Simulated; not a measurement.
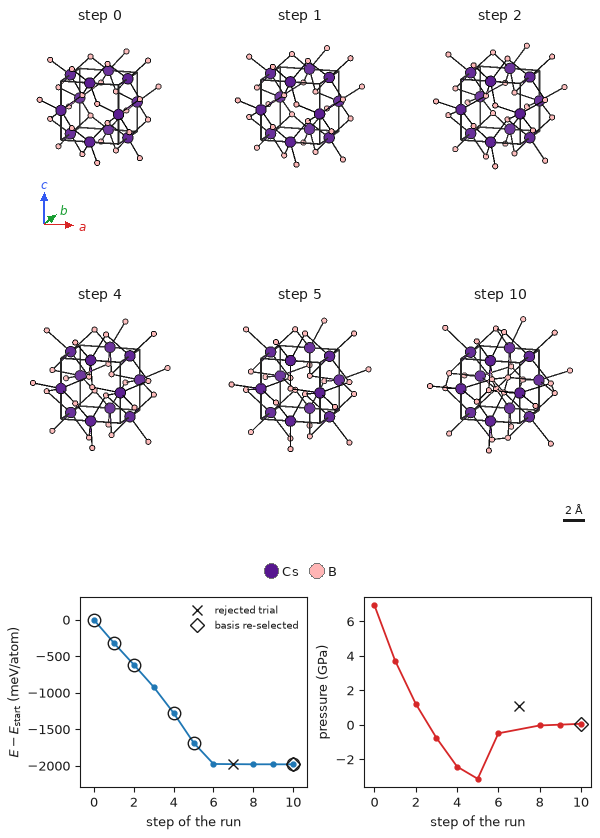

Frames of a relaxation of solid Cs3B4 (a generated structure, set up in P-43m) (coarse preliminary run), marked on the history of the run. The picture is a ball-and-stick view of the cell of the calculation, seen slightly off an axis.

All numbers below come from DFT PBE, scalar-relativistic, plane waves, PAW.

The input:
```yaml
crystal:
  lattice:
    - [5.84492034, 0.0, 0.0]
    - [0.0, 5.84492034, 0.0]
    - [0.0, 0.0, 5.84492034]
  atoms:
    - { symbol: Cs, position: [0.0, 0.0, 0.5] }
    - { symbol: Cs, position: [0.5, 0.0, 0.0] }
    - { symbol: Cs, position: [0.0, 0.5, 0.0] }
    - { symbol: B, position: [0.72068733, 0.72068733, 0.72068733] }
    - { symbol: B, position: [0.27931267, 0.27931267, 0.72068733] }
    - { symbol: B, position: [0.27931267, 0.72068733, 0.27931267] }
    - { symbol: B, position: [0.72068733, 0.27931267, 0.27931267] }
basis:
  ecutwfc: 420
kpoints:
  mp_grid: { grid: [4, 4, 4] }
hamiltonian:
  xc: pbe
scf:
  occupations: { method: gaussian, width: 0.1 }
  lower_state_search: "off"
output:
  forces: true
  stress: true
  eigenvalues: true
relax:
  adjacent_minimum: "off"
  f_tol: 0.04
  max_steps: 70
  cell: { stress_tol: 0.4 }
```

Run as
```bash
dft run input.yaml --threads 1 --pin off --max-ram 2048MiB --backend cpu --events-out ev --progress --plain --runs-dir out
```

**Describe the path.**

The energy falls by 1980 meV per atom in 8 accepted moves (10 points after the start). The largest force component goes from 1.2 to 0.0038 eV/Å. The pressure goes from 6.93 to 0.07 GPa. The line search rejected the trial step at point 7 of the run, counted from 0. The SCF was repeated once at an unchanged geometry on a basis and grid sized afresh for the cell, which shifted the energy by 0.7 meV per atom at most. The largest moves relative to the cell, 1.22 Å, are those of B4, B5, B6 and B7. B5 goes along [1 1 −1]. Cs stays in place. The volume changes by +7.0 %, with a = b = c 5.845 → 5.979 Å (+2.3 %). Near-neighbour distances that change, for instance: B4–B5 3.648 → 1.733 Å, Cs1–B4 2.645 → 3.416 Å. Bond angles that change, for instance: B4–Cs1–B5 121.6° → 159.3°, Cs1–B5–Cs2 102.8° → 76.4°, B4–Cs1–B6 103.8° → 91.8°. The space group stays P-43m (No. 215). The run took 67 s on 1 thread of Arm Neoverse V1, with other jobs on the host, peak memory 0.37 GiB. Energy changes below include the shifts from bases selected anew. From step 0 to 1: B atoms move most (0.20 Å), volume +6.1 %, energy −317 meV per atom. From step 1 to 2: B atoms move most (0.20 Å), volume +2.8 %, energy −297 meV per atom. From step 2 to 4: B atoms move most (0.40 Å), volume +0.4 %, energy −663 meV per atom. From step 4 to 5: B atoms move most (0.20 Å), volume −1.6 %, energy −406 meV per atom. From step 5 to 10: B atoms move most (0.22 Å), volume −0.7 %, energy −297 meV per atom.
